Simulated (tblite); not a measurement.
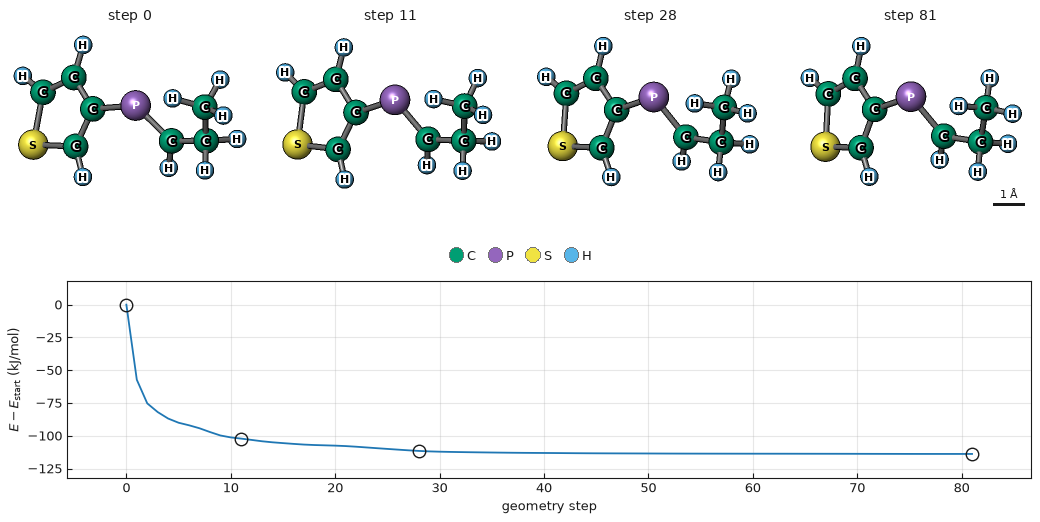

Frames of a relaxation of C7H9PS, marked on the history of the run. A ball-and-stick model, seen from a free direction.

The calculation used tblite 0.8.0, GFN2-xTB geometry optimisation, gas phase. 

### What happens along the run?

After 81 geometry steps the energy has fallen by 113.9 kJ/mol. An H atom moves most after the best rigid fit: 0.46 Å. By element the largest moves are H 0.46 Å, S 0.41 Å, P 0.41 Å, C 0.30 Å. Among the contacts that change: C–S 1.842 → 1.717 Å, C–C 1.375 → 1.424 Å, C–C 1.450 → 1.491 Å, C–H 1.126 → 1.088 Å. Bond angles that change, for instance: C–P–C 123.0° → 100.7°, C–S–C 83.1° → 91.0°, S–C–H 111.3° → 119.2°. Groups turn about C–C by about 25°. From step 0 to 11: an H atom moves most (0.21 Å), energy −102.2 kJ/mol. From step 11 to 28: an H atom moves most (0.26 Å), energy −9.38 kJ/mol. From step 28 to 81: an H atom moves most (0.22 Å), energy −2.30 kJ/mol.

Time and hardware: the GFN2-xTB geometry optimisation behind this (18 atoms in its input) took 0.55 s of wall time on one thread of Arm Neoverse V2, with a peak memory of 0.18 GiB. The host was shared with other jobs.
